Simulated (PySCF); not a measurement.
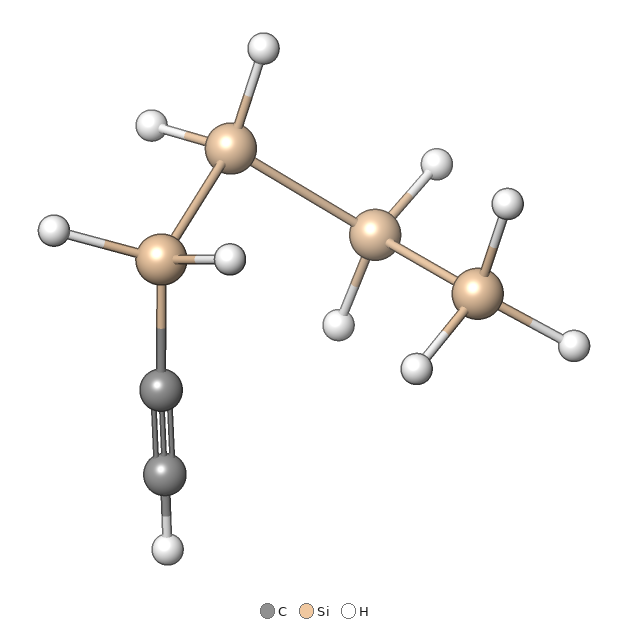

Computed geometry: PBE0-D3(BJ)/def2-SVP optimisation. No frequency run is at hand to confirm it as a minimum.

Give the structural formula.

SMILES: C#C[SiH2][SiH2][SiH2][SiH3]

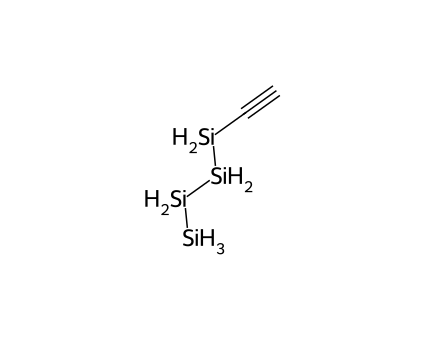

The PBE0-D3(BJ)/def2-SVP geometry optimisation behind this (16 atoms in its input) took 94 s on one thread (processor not recorded).
